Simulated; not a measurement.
# SnH₅OF: molecular dynamics (part 1 of 4)

The run: molecular dynamics of SnH₅OF. Method and program: RKS PBE-D4/def2-SVP.

It belongs to a series of runs on one base structure; here: dynamics from the highest image of the converged band. Figures and captions count atoms from 1; the log counts them from 0 in places.

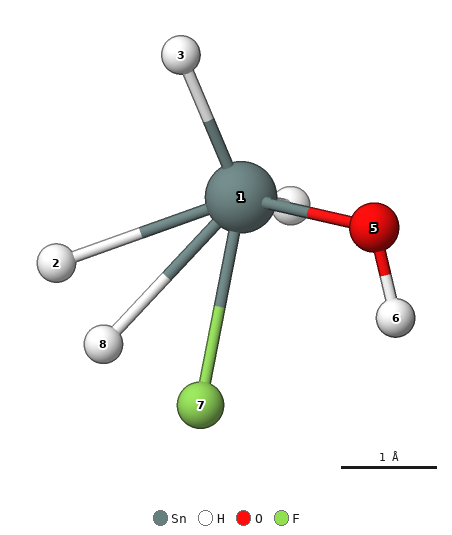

The structure as given in the input (ball-and-stick view, seen at a tilt; atoms are numbered from 1 in the order of the input). Sticks mark near contacts. Bond lengths as drawn: F–Sn 2.24 Å, H–O 0.98 Å, H–Sn 1.72 to 2.12 Å and O–Sn 2.00 Å.

Input:
```yaml
crystal:
  periodic: [false, false, false]
  atoms:
    - { symbol: Sn, position_ang: [-0.156363, -0.048405, -0.033718] }
    - { symbol: H, position_ang: [0.004676, 0.557371, 1.935496] }
    - { symbol: H, position_ang: [1.55242, -0.304833, -0.031958] }
    - { symbol: H, position_ang: [-0.774713, 1.362077, -0.80419] }
    - { symbol: O, position_ang: [-0.742211, -1.803443, -0.800721] }
    - { symbol: H, position_ang: [-1.682238, -1.939507, -0.568671] }
    - { symbol: F, position_ang: [-1.891615, -0.279643, 1.359649] }
    - { symbol: H, position_ang: [-0.932756, 0.221881, 1.919813] }
basis:
  gaussian: { orbitals: def2-SVP }
hamiltonian:
  xc: pbe
  dispersion: d4
md:
  timestep: 0.5
  n_steps: 200
  ensemble: nve
  temperature: 300.0
  initial_velocities: maxwell_boltzmann
  seed: 4012
```

Command:
```bash
dft run input.yaml --threads 1 --pin off --max-ram 2048MiB --backend cpu --events-out ev --progress --plain --runs-dir out
```

Output:
```
Engine: dft, x86_64-unknown-linux-gnu
Functional definition: PBE
  parameter kappa = 0.804
  parameter beta = 0.06672455060314922
  exchange = pbe_x(kappa = kappa, mu = beta*pi^2/3)
  correlation = pbe_c(beta = beta)
872 factors; their error is unknown
mean field evaluation 1: about -10658.7280 eV, gradient 6.5e1 eV
mean field evaluation 2: about -10556.5361 eV, gradient 1.9e2 eV
mean field evaluation 4: about -10665.2079 eV, gradient 2.7e1 eV
mean field evaluation 8: about -10666.4051 eV, gradient 9.3e-2 eV
mean field evaluation 16: about -10666.3824 eV, gradient 3.4e-5 eV
mean field -10666.38237566 eV, -391.9823223718 hartree, gradient 3.4e-5 eV, S^2 0.000000; 0 other end points of the search recorded, 0 dependent functions left out
the calculation of the forces begins
reference -10666.38241487 eV, -391.9823238127 hartree; 22, 22 occupied and 57, 57 virtual orbitals, 872 factors
md step     0: t =     0.00 fs  T =   300.0 K  F+E_penalty+E_count = -10666.50078872 eV  E_kin = 0.232668 eV  conserved = -10666.26812072 eV  (25 SCF iters)
these checks for a lower state are left out or cut short: starts, cluster_reference, orbital_swaps, neighbouring_geometries, increment
872 factors; their error is unknown
mean field -10666.37955284 eV, -391.9822186353 hartree, gradient 2.4e-5 eV, S^2 0.000000; 0 other end points of the search recorded, 0 dependent functions left out
the calculation of the forces begins
reference -10666.37959209 eV, -391.9822200776 hartree; 22, 22 occupied and 57, 57 virtual orbitals, 872 factors
md step     1: t =     0.50 fs  T =   295.9 K  F+E_penalty+E_count = -10666.49757919 eV  E_kin = 0.229466 eV  conserved = -10666.26811343 eV  (29 SCF iters, 3 dispersion substeps)
[... from here on the SCF iterations and repeated set-up lines of each step are left out, up to the last step ...]
md step     2: t =     1.00 fs  T =   283.9 K  F+E_penalty+E_count = -10666.48821293 eV  E_kin = 0.220154 eV  conserved = -10666.26805850 eV  (28 SCF iters, 3 dispersion substeps)
md step     3: t =     1.50 fs  T =   265.2 K  F+E_penalty+E_count = -10666.47366513 eV  E_kin = 0.205705 eV  conserved = -10666.26796009 eV  (28 SCF iters, 3 dispersion substeps)
md step     4: t =     2.00 fs  T =   242.1 K  F+E_penalty+E_count = -10666.45556993 eV  E_kin = 0.187739 eV  conserved = -10666.26783092 eV  (28 SCF iters, 3 dispersion substeps)
md step     5: t =     2.50 fs  T =   217.0 K  F+E_penalty+E_count = -10666.43599379 eV  E_kin = 0.168303 eV  conserved = -10666.26769083 eV  (28 SCF iters, 3 dispersion substeps)
md step     6: t =     3.00 fs  T =   192.9 K  F+E_penalty+E_count = -10666.41713458 eV  E_kin = 0.149571 eV  conserved = -10666.26756332 eV  (28 SCF iters, 3 dispersion substeps)
md step     7: t =     3.50 fs  T =   172.1 K  F+E_penalty+E_count = -10666.40097883 eV  E_kin = 0.133509 eV  conserved = -10666.26747030 eV  (28 SCF iters, 3 dispersion substeps)
md step     8: t =     4.00 fs  T =   156.7 K  F+E_penalty+E_count = -10666.38898126 eV  E_kin = 0.121556 eV  conserved = -10666.26742520 eV  (28 SCF iters, 3 dispersion substeps)
md step     9: t =     4.50 fs  T =   147.6 K  F+E_penalty+E_count = -10666.38186370 eV  E_kin = 0.114434 eV  conserved = -10666.26742929 eV  (28 SCF iters, 3 dispersion substeps)
md step    10: t =     5.00 fs  T =   144.6 K  F+E_penalty+E_count = -10666.37959438 eV  E_kin = 0.112122 eV  conserved = -10666.26747287 eV  (28 SCF iters, 3 dispersion substeps)
md step    11: t =     5.50 fs  T =   147.0 K  F+E_penalty+E_count = -10666.38152961 eV  E_kin = 0.113988 eV  conserved = -10666.26754128 eV  (29 SCF iters, 3 dispersion substeps)
md step    12: t =     6.00 fs  T =   153.4 K  F+E_penalty+E_count = -10666.38662460 eV  E_kin = 0.119004 eV  conserved = -10666.26762014 eV  (29 SCF iters, 3 dispersion substeps)
md step    13: t =     6.50 fs  T =   162.4 K  F+E_penalty+E_count = -10666.39361279 eV  E_kin = 0.125914 eV  conserved = -10666.26769898 eV  (29 SCF iters, 3 dispersion substeps)
md step    14: t =     7.00 fs  T =   172.0 K  F+E_penalty+E_count = -10666.40113265 eV  E_kin = 0.133363 eV  conserved = -10666.26776978 eV  (29 SCF iters, 3 dispersion substeps)
md step    15: t =     7.50 fs  T =   180.6 K  F+E_penalty+E_count = -10666.40788360 eV  E_kin = 0.140058 eV  conserved = -10666.26782609 eV  (30 SCF iters, 3 dispersion substeps)
md step    16: t =     8.00 fs  T =   186.9 K  F+E_penalty+E_count = -10666.41281356 eV  E_kin = 0.144948 eV  conserved = -10666.26786544 eV  (30 SCF iters, 3 dispersion substeps)
md step    17: t =     8.50 fs  T =   190.0 K  F+E_penalty+E_count = -10666.41521652 eV  E_kin = 0.147329 eV  conserved = -10666.26788731 eV  (27 SCF iters, 3 dispersion substeps)
md step    18: t =     9.00 fs  T =   189.3 K  F+E_penalty+E_count = -10666.41472514 eV  E_kin = 0.146834 eV  conserved = -10666.26789150 eV  (30 SCF iters, 3 dispersion substeps)
md step    19: t =     9.50 fs  T =   184.9 K  F+E_penalty+E_count = -10666.41127999 eV  E_kin = 0.143403 eV  conserved = -10666.26787712 eV  (30 SCF iters, 3 dispersion substeps)
md step    20: t =    10.00 fs  T =   177.0 K  F+E_penalty+E_count = -10666.40512099 eV  E_kin = 0.137277 eV  conserved = -10666.26784402 eV  (30 SCF iters, 3 dispersion substeps)
md step    21: t =    10.50 fs  T =   166.3 K  F+E_penalty+E_count = -10666.39678425 eV  E_kin = 0.128991 eV  conserved = -10666.26779345 eV  (30 SCF iters, 3 dispersion substeps)
md step    22: t =    11.00 fs  T =   153.9 K  F+E_penalty+E_count = -10666.38708046 eV  E_kin = 0.119352 eV  conserved = -10666.26772885 eV  (30 SCF iters, 3 dispersion substeps)
md step    23: t =    11.50 fs  T =   141.0 K  F+E_penalty+E_count = -10666.37703979 eV  E_kin = 0.109384 eV  conserved = -10666.26765585 eV  (30 SCF iters, 3 dispersion substeps)
md step    24: t =    12.00 fs  T =   129.3 K  F+E_penalty+E_count = -10666.36782374 eV  E_kin = 0.100242 eV  conserved = -10666.26758162 eV  (30 SCF iters, 3 dispersion substeps)
md step    25: t =    12.50 fs  T =   120.0 K  F+E_penalty+E_count = -10666.36061446 eV  E_kin = 0.093101 eV  conserved = -10666.26751341 eV  (30 SCF iters, 3 dispersion substeps)
md step    26: t =    13.00 fs  T =   114.8 K  F+E_penalty+E_count = -10666.35649991 eV  E_kin = 0.089042 eV  conserved = -10666.26745770 eV  (30 SCF iters, 3 dispersion substeps)
md step    27: t =    13.50 fs  T =   114.7 K  F+E_penalty+E_count = -10666.35637136 eV  E_kin = 0.088952 eV  conserved = -10666.26741939 eV  (30 SCF iters, 3 dispersion substeps)
md step    28: t =    14.00 fs  T =   120.5 K  F+E_penalty+E_count = -10666.36084728 eV  E_kin = 0.093446 eV  conserved = -10666.26740116 eV  (30 SCF iters, 3 dispersion substeps)
md step    29: t =    14.50 fs  T =   132.6 K  F+E_penalty+E_count = -10666.37023003 eV  E_kin = 0.102826 eV  conserved = -10666.26740398 eV  (30 SCF iters, 3 dispersion substeps)
md step    30: t =    15.00 fs  T =   150.9 K  F+E_penalty+E_count = -10666.38449085 eV  E_kin = 0.117063 eV  conserved = -10666.26742818 eV  (30 SCF iters, 3 dispersion substeps)
md step    31: t =    15.50 fs  T =   175.1 K  F+E_penalty+E_count = -10666.40326820 eV  E_kin = 0.135794 eV  conserved = -10666.26747429 eV  (30 SCF iters, 3 dispersion substeps)
md step    32: t =    16.00 fs  T =   204.1 K  F+E_penalty+E_count = -10666.42586180 eV  E_kin = 0.158315 eV  conserved = -10666.26754673 eV  (30 SCF iters, 3 dispersion substeps)
md step    33: t =    16.50 fs  T =   236.7 K  F+E_penalty+E_count = -10666.45119075 eV  E_kin = 0.183538 eV  conserved = -10666.26765281 eV  (29 SCF iters, 3 dispersion substeps)
md step    34: t =    17.00 fs  T =   270.6 K  F+E_penalty+E_count = -10666.47770446 eV  E_kin = 0.209900 eV  conserved = -10666.26780474 eV  (29 SCF iters, 3 dispersion substeps)
md step    35: t =    17.50 fs  T =   303.3 K  F+E_penalty+E_count = -10666.50323779 eV  E_kin = 0.235221 eV  conserved = -10666.26801707 eV  (29 SCF iters, 3 dispersion substeps)
md step    36: t =    18.00 fs  T =   330.8 K  F+E_penalty+E_count = -10666.52485599 eV  E_kin = 0.256559 eV  conserved = -10666.26829741 eV  (27 SCF iters, 3 dispersion substeps)
md step    37: t =    18.50 fs  T =   348.4 K  F+E_penalty+E_count = -10666.53883601 eV  E_kin = 0.270211 eV  conserved = -10666.26862522 eV  (29 SCF iters, 3 dispersion substeps)
md step    38: t =    19.00 fs  T =   351.0 K  F+E_penalty+E_count = -10666.54110221 eV  E_kin = 0.272185 eV  conserved = -10666.26891741 eV  (29 SCF iters, 3 dispersion substeps)
md step    39: t =    19.50 fs  T =   334.7 K  F+E_penalty+E_count = -10666.52858151 eV  E_kin = 0.259577 eV  conserved = -10666.26900455 eV  (29 SCF iters, 3 dispersion substeps)
md step    40: t =    20.00 fs  T =   300.5 K  F+E_penalty+E_count = -10666.50171422 eV  E_kin = 0.233034 eV  conserved = -10666.26868031 eV  (29 SCF iters, 3 dispersion substeps)
md step    41: t =    20.50 fs  T =   257.0 K  F+E_penalty+E_count = -10666.46722975 eV  E_kin = 0.199342 eV  conserved = -10666.26788739 eV  (28 SCF iters, 3 dispersion substeps)
md step    42: t =    21.00 fs  T =   221.1 K  F+E_penalty+E_count = -10666.43842656 eV  E_kin = 0.171475 eV  conserved = -10666.26695118 eV  (28 SCF iters, 3 dispersion substeps)
md step    43: t =    21.50 fs  T =   210.7 K  F+E_penalty+E_count = -10666.42994390 eV  E_kin = 0.163442 eV  conserved = -10666.26650217 eV  (28 SCF iters, 3 dispersion substeps)
md step    44: t =    22.00 fs  T =   234.2 K  F+E_penalty+E_count = -10666.44859246 eV  E_kin = 0.181666 eV  conserved = -10666.26692689 eV  (27 SCF iters, 3 dispersion substeps)
md step    45: t =    22.50 fs  T =   283.7 K  F+E_penalty+E_count = -10666.48796549 eV  E_kin = 0.220030 eV  conserved = -10666.26793553 eV  (28 SCF iters, 3 dispersion substeps)
md step    46: t =    23.00 fs  T =   340.1 K  F+E_penalty+E_count = -10666.53261014 eV  E_kin = 0.263748 eV  conserved = -10666.26886181 eV  (28 SCF iters, 3 dispersion substeps)
md step    47: t =    23.50 fs  T =   384.8 K  F+E_penalty+E_count = -10666.56772701 eV  E_kin = 0.298458 eV  conserved = -10666.26926868 eV  (28 SCF iters, 3 dispersion substeps)
md step    48: t =    24.00 fs  T =   408.5 K  F+E_penalty+E_count = -10666.58596844 eV  E_kin = 0.316822 eV  conserved = -10666.26914614 eV  (28 SCF iters, 3 dispersion substeps)
md step    49: t =    24.50 fs  T =   411.8 K  F+E_penalty+E_count = -10666.58810434 eV  E_kin = 0.319390 eV  conserved = -10666.26871459 eV  (28 SCF iters, 3 dispersion substeps)
md step    50: t =    25.00 fs  T =   402.1 K  F+E_penalty+E_count = -10666.58001516 eV  E_kin = 0.311815 eV  conserved = -10666.26819993 eV  (29 SCF iters, 3 dispersion substeps)
md step    51: t =    25.50 fs  T =   388.8 K  F+E_penalty+E_count = -10666.56927378 eV  E_kin = 0.301527 eV  conserved = -10666.26774669 eV  (29 SCF iters, 3 dispersion substeps)
md step    52: t =    26.00 fs  T =   380.9 K  F+E_penalty+E_count = -10666.56280139 eV  E_kin = 0.295380 eV  conserved = -10666.26742157 eV  (29 SCF iters, 3 dispersion substeps)
md step    53: t =    26.50 fs  T =   384.8 K  F+E_penalty+E_count = -10666.56568032 eV  E_kin = 0.298436 eV  conserved = -10666.26724425 eV  (29 SCF iters, 3 dispersion substeps)
md step    54: t =    27.00 fs  T =   404.2 K  F+E_penalty+E_count = -10666.58072773 eV  E_kin = 0.313515 eV  conserved = -10666.26721314 eV  (29 SCF iters, 3 dispersion substeps)
md step    55: t =    27.50 fs  T =   439.8 K  F+E_penalty+E_count = -10666.60844530 eV  E_kin = 0.341122 eV  conserved = -10666.26732314 eV  (27 SCF iters, 3 dispersion substeps)
md step    56: t =    28.00 fs  T =   489.3 K  F+E_penalty+E_count = -10666.64707014 eV  E_kin = 0.379493 eV  conserved = -10666.26757700 eV  (29 SCF iters, 3 dispersion substeps)
md step    57: t =    28.50 fs  T =   547.4 K  F+E_penalty+E_count = -10666.69256285 eV  E_kin = 0.424576 eV  conserved = -10666.26798684 eV  (29 SCF iters, 3 dispersion substeps)
md step    58: t =    29.00 fs  T =   606.0 K  F+E_penalty+E_count = -10666.73852564 eV  E_kin = 0.469968 eV  conserved = -10666.26855787 eV  (29 SCF iters, 3 dispersion substeps)
md step    59: t =    29.50 fs  T =   653.8 K  F+E_penalty+E_count = -10666.77633166 eV  E_kin = 0.507093 eV  conserved = -10666.26923860 eV  (28 SCF iters, 3 dispersion substeps)
md step    60: t =    30.00 fs  T =   678.7 K  F+E_penalty+E_count = -10666.79622386 eV  E_kin = 0.526387 eV  conserved = -10666.26983733 eV  (28 SCF iters, 3 dispersion substeps)
md step    61: t =    30.50 fs  T =   671.2 K  F+E_penalty+E_count = -10666.79053087 eV  E_kin = 0.520560 eV  conserved = -10666.26997121 eV  (27 SCF iters, 3 dispersion substeps)
md step    62: t =    31.00 fs  T =   632.0 K  F+E_penalty+E_count = -10666.75941724 eV  E_kin = 0.490187 eV  conserved = -10666.26923041 eV  (28 SCF iters, 3 dispersion substeps)
md step    63: t =    31.50 fs  T =   578.4 K  F+E_penalty+E_count = -10666.71630145 eV  E_kin = 0.448615 eV  conserved = -10666.26768691 eV  (28 SCF iters, 3 dispersion substeps)
md step    64: t =    32.00 fs  T =   540.7 K  F+E_penalty+E_count = -10666.68563865 eV  E_kin = 0.419340 eV  conserved = -10666.26629844 eV  (28 SCF iters, 3 dispersion substeps)
md step    65: t =    32.50 fs  T =   544.3 K  F+E_penalty+E_count = -10666.68839143 eV  E_kin = 0.422144 eV  conserved = -10666.26624762 eV  (28 SCF iters, 3 dispersion substeps)
md step    66: t =    33.00 fs  T =   590.2 K  F+E_penalty+E_count = -10666.72528447 eV  E_kin = 0.457704 eV  conserved = -10666.26757997 eV  (28 SCF iters, 3 dispersion substeps)
md step    67: t =    33.50 fs  T =   653.8 K  F+E_penalty+E_count = -10666.77620443 eV  E_kin = 0.507065 eV  conserved = -10666.26913931 eV  (28 SCF iters, 3 dispersion substeps)
md step    68: t =    34.00 fs  T =   704.9 K  F+E_penalty+E_count = -10666.81658693 eV  E_kin = 0.546678 eV  conserved = -10666.26990877 eV  (27 SCF iters, 3 dispersion substeps)
md step    69: t =    34.50 fs  T =   725.9 K  F+E_penalty+E_count = -10666.83275651 eV  E_kin = 0.562996 eV  conserved = -10666.26976099 eV  (27 SCF iters, 3 dispersion substeps)
md step    70: t =    35.00 fs  T =   716.7 K  F+E_penalty+E_count = -10666.82494604 eV  E_kin = 0.555847 eV  conserved = -10666.26909920 eV  (27 SCF iters, 3 dispersion substeps)
md step    71: t =    35.50 fs  T =   688.1 K  F+E_penalty+E_count = -10666.80198154 eV  E_kin = 0.533651 eV  conserved = -10666.26833028 eV  (28 SCF iters, 3 dispersion substeps)
md step    72: t =    36.00 fs  T =   654.3 K  F+E_penalty+E_count = -10666.77515449 eV  E_kin = 0.507480 eV  conserved = -10666.26767488 eV  (28 SCF iters, 3 dispersion substeps)
md step    73: t =    36.50 fs  T =   628.4 K  F+E_penalty+E_count = -10666.75453702 eV  E_kin = 0.487330 eV  conserved = -10666.26720733 eV  (28 SCF iters, 3 dispersion substeps)
md step    74: t =    37.00 fs  T =   619.6 K  F+E_penalty+E_count = -10666.74750382 eV  E_kin = 0.480563 eV  conserved = -10666.26694080 eV  (28 SCF iters, 3 dispersion substeps)
md step    75: t =    37.50 fs  T =   633.6 K  F+E_penalty+E_count = -10666.75829567 eV  E_kin = 0.491409 eV  conserved = -10666.26688682 eV  (26 SCF iters, 3 dispersion substeps)
md step    76: t =    38.00 fs  T =   671.3 K  F+E_penalty+E_count = -10666.78773305 eV  E_kin = 0.520651 eV  conserved = -10666.26708177 eV  (28 SCF iters, 3 dispersion substeps)
md step    77: t =    38.50 fs  T =   728.6 K  F+E_penalty+E_count = -10666.83267534 eV  E_kin = 0.565092 eV  conserved = -10666.26758304 eV  (27 SCF iters, 3 dispersion substeps)
md step    78: t =    39.00 fs  T =   795.4 K  F+E_penalty+E_count = -10666.88530365 eV  E_kin = 0.616878 eV  conserved = -10666.26842595 eV  (27 SCF iters, 3 dispersion substeps)
md step    79: t =    39.50 fs  T =   855.4 K  F+E_penalty+E_count = -10666.93293820 eV  E_kin = 0.663420 eV  conserved = -10666.26951836 eV  (27 SCF iters, 3 dispersion substeps)
md step    80: t =    40.00 fs  T =   889.1 K  F+E_penalty+E_count = -10666.95999740 eV  E_kin = 0.689518 eV  conserved = -10666.27047917 eV  (26 SCF iters, 3 dispersion substeps)
md step    81: t =    40.50 fs  T =   881.5 K  F+E_penalty+E_count = -10666.95427517 eV  E_kin = 0.683690 eV  conserved = -10666.27058475 eV  (26 SCF iters, 3 dispersion substeps)
md step    82: t =    41.00 fs  T =   836.0 K  F+E_penalty+E_count = -10666.91761110 eV  E_kin = 0.648392 eV  conserved = -10666.26921888 eV  (26 SCF iters, 3 dispersion substeps)
md step    83: t =    41.50 fs  T =   782.1 K  F+E_penalty+E_count = -10666.87349110 eV  E_kin = 0.606554 eV  conserved = -10666.26693720 eV  (26 SCF iters, 3 dispersion substeps)
md step    84: t =    42.00 fs  T =   762.4 K  F+E_penalty+E_count = -10666.85702669 eV  E_kin = 0.591303 eV  conserved = -10666.26572368 eV  (27 SCF iters, 3 dispersion substeps)
md step    85: t =    42.50 fs  T =   798.5 K  F+E_penalty+E_count = -10666.88619079 eV  E_kin = 0.619301 eV  conserved = -10666.26688949 eV  (27 SCF iters, 3 dispersion substeps)
md step    86: t =    43.00 fs  T =   869.7 K  F+E_penalty+E_count = -10666.94377913 eV  E_kin = 0.674535 eV  conserved = -10666.26924384 eV  (27 SCF iters, 3 dispersion substeps)
md step    87: t =    43.50 fs  T =   932.5 K  F+E_penalty+E_count = -10666.99390859 eV  E_kin = 0.723177 eV  conserved = -10666.27073200 eV  (26 SCF iters, 3 dispersion substeps)
md step    88: t =    44.00 fs  T =   955.5 K  F+E_penalty+E_count = -10667.01172294 eV  E_kin = 0.741055 eV  conserved = -10666.27066798 eV  (26 SCF iters, 3 dispersion substeps)
md step    89: t =    44.50 fs  T =   935.6 K  F+E_penalty+E_count = -10666.99523578 eV  E_kin = 0.725606 eV  conserved = -10666.26963007 eV  (26 SCF iters, 3 dispersion substeps)
md step    90: t =    45.00 fs  T =   889.6 K  F+E_penalty+E_count = -10666.95830317 eV  E_kin = 0.689917 eV  conserved = -10666.26838660 eV  (26 SCF iters, 3 dispersion substeps)
md step    91: t =    45.50 fs  T =   840.5 K  F+E_penalty+E_count = -10666.91926617 eV  E_kin = 0.651880 eV  conserved = -10666.26738665 eV  (27 SCF iters, 3 dispersion substeps)
md step    92: t =    46.00 fs  T =   808.2 K  F+E_penalty+E_count = -10666.89356282 eV  E_kin = 0.626776 eV  conserved = -10666.26678673 eV  (27 SCF iters, 3 dispersion substeps)
md step    93: t =    46.50 fs  T =   804.7 K  F+E_penalty+E_count = -10666.89072305 eV  E_kin = 0.624118 eV  conserved = -10666.26660468 eV  (27 SCF iters, 3 dispersion substeps)
md step    94: t =    47.00 fs  T =   834.1 K  F+E_penalty+E_count = -10666.91370073 eV  E_kin = 0.646873 eV  conserved = -10666.26682815 eV  (27 SCF iters, 3 dispersion substeps)
md step    95: t =    47.50 fs  T =   891.6 K  F+E_penalty+E_count = -10666.95892306 eV  E_kin = 0.691468 eV  conserved = -10666.26745468 eV  (26 SCF iters, 3 dispersion substeps)
md step    96: t =    48.00 fs  T =   964.4 K  F+E_penalty+E_count = -10667.01643797 eV  E_kin = 0.747971 eV  conserved = -10666.26846658 eV  (27 SCF iters, 3 dispersion substeps)
md step    97: t =    48.50 fs  T =  1032.6 K  F+E_penalty+E_count = -10667.07056569 eV  E_kin = 0.800837 eV  conserved = -10666.26972910 eV  (26 SCF iters, 3 dispersion substeps)
md step    98: t =    49.00 fs  T =  1072.5 K  F+E_penalty+E_count = -10667.10260050 eV  E_kin = 0.831779 eV  conserved = -10666.27082117 eV  (26 SCF iters, 3 dispersion substeps)
md step    99: t =    49.50 fs  T =  1066.2 K  F+E_penalty+E_count = -10667.09786183 eV  E_kin = 0.826899 eV  conserved = -10666.27096276 eV  (26 SCF iters, 3 dispersion substeps)
md step   100: t =    50.00 fs  T =  1015.9 K  F+E_penalty+E_count = -10667.05734583 eV  E_kin = 0.787865 eV  conserved = -10666.26948091 eV  (26 SCF iters, 3 dispersion substeps)
```

Time and hardware: a run of the PBE-D4/def2-SVP dynamics calculation behind this (8 atoms in its input) took 7.3 min (wall time) on one thread of Arm Neoverse V1, with a peak memory of 0.14 GiB. The host was shared, and the program was a development build.
